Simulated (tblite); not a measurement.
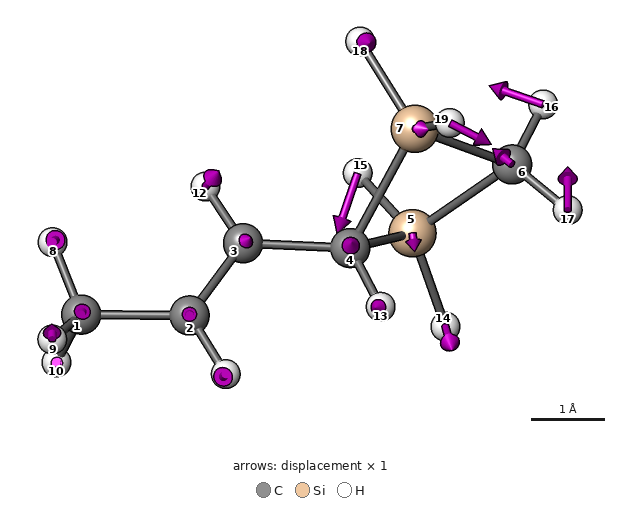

This is a relaxation of C5H12Si2 (charge +1, multiplicity 2). The starting structure is drawn; purple arrows show the displacements, at their true length. The two geometries are superimposed by the best rigid fit.

A ball-and-stick model, seen from a free direction.

Theory: GFN2-xTB geometry optimisation, gas phase (tblite). 

### Which element moves most?

Hydrogen: up to 0.91 Å, against 0.44 Å for carbon.

### Describe the change and its energy.

The atom that moves furthest after the best rigid fit is an H atom (0.91 Å). By element the largest moves are H 0.91 Å, C 0.44 Å, Si 0.31 Å. Among the contacts that change: C–Si 1.932 → 2.161 Å, C–C 1.490 → 1.418 Å, C–C 1.435 → 1.365 Å, C–C 1.506 → 1.467 Å. Bond angles that change, for instance: Si–C–Si 85.4° → 96.8°, C–Si–H 112.9° → 102.6°, C–Si–H 113.2° → 121.3°. Among other motions, torsion angles change about C–C by about 25°, C–C by about 20°. Over 134 geometry steps the energy falls by 0.719 eV.

Time and hardware: the GFN2-xTB geometry optimisation behind this (19 atoms in its input) needed 1.8 s (wall time) on one thread of Arm Neoverse N1, with a peak memory of 0.18 GiB. The host was shared, so the time is rough.
